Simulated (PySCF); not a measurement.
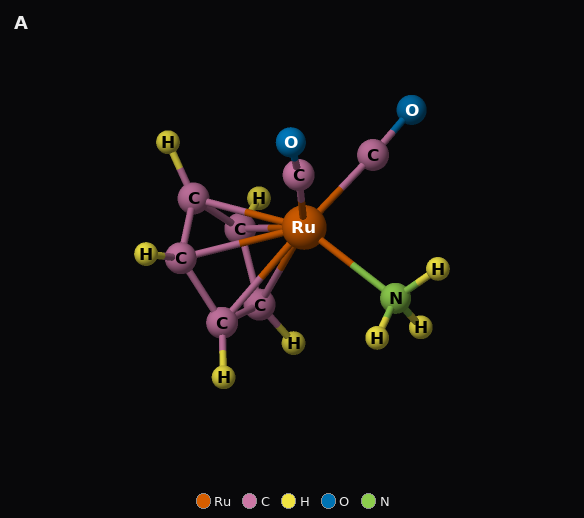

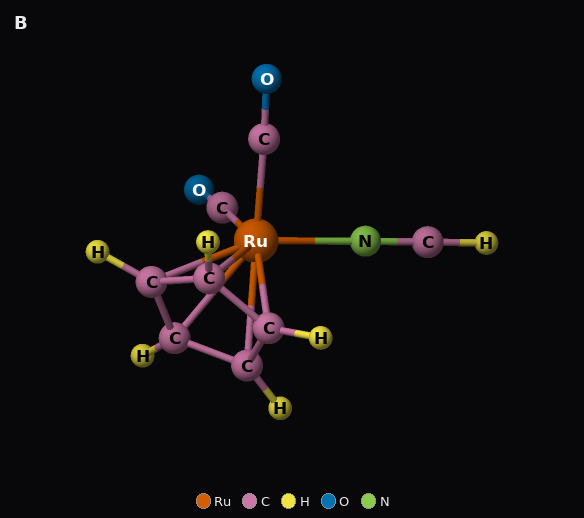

Two related species, optimised with PBE0-D3(BJ)/def2-SVP; properties computed with PySCF 2.14.0. Both: charge +1, singlet.

**What are A and B?**

A is [RuCp(CO)2(NH3)]+, B is [RuCp(CO)2(NCH)]+.

Compare them. With CAM-B3LYP/def2-SVPD, core potentials on Ru: HOMO–LUMO gap (eV), HOMO energy (Kohn–Sham orbital) (eV), lowest vertical singlet excitation (eV), mean static polarisability (bohr³). With PBE0-D3(BJ)/def2-SVP: mean Ru–C length (Å), mean Ru–N length (Å).

```
                               quantity       A       B
                     HOMO–LUMO gap (eV)    8.15    8.54
   HOMO energy (Kohn–Sham orbital) (eV)  −12.66  −12.67
lowest vertical singlet excitation (eV)    3.86    4.10
     mean static polarisability (bohr³)   113.1   121.2
                   mean Ru–C length (Å)   2.132   2.134
                   mean Ru–N length (Å)   2.156   2.022
```

Each is one conformer, and no frequency run is at hand to confirm it as a minimum.

Wall-clock times with 18 to 19 atoms in the input: TDDFT CAM-B3LYP/def2-SVPD (2 runs), 3.3 to 3.5 min each; PBE0-D3(BJ)/def2-SVP geometry optimisation (2 runs), 5.4 to 10 min each. They ran on one thread of Arm Neoverse V1. This isn't a like-for-like benchmark. The hosts were shared with other jobs.
